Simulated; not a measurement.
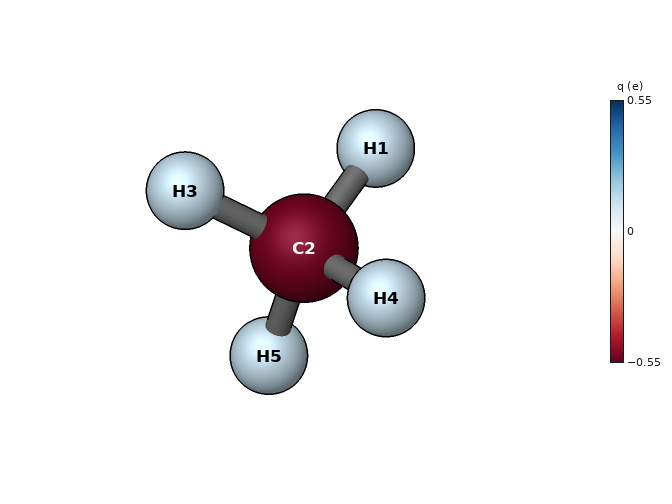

Atoms are coloured by their Mulliken charges. The computed structure is the end point of a PBE0-D4/def2-TZVP optimisation. Method: RKS PBE0-D4/def2-TZVP.

List the Mulliken charges.

| atom | value (e) |
| --- | --- |
| H1 | 0.13 |
| C2 | −0.53 |
| H3 | 0.13 |
| H4 | 0.13 |
| H5 | 0.13 |

Mulliken values depend strongly on the basis set and can even reverse the polarity of a bond.

Timing: the PBE0-D4/def2-TZVP relaxation behind this (5 atoms in its input) took 2.2 s on 4 threads (processor not recorded). The program was a development build.
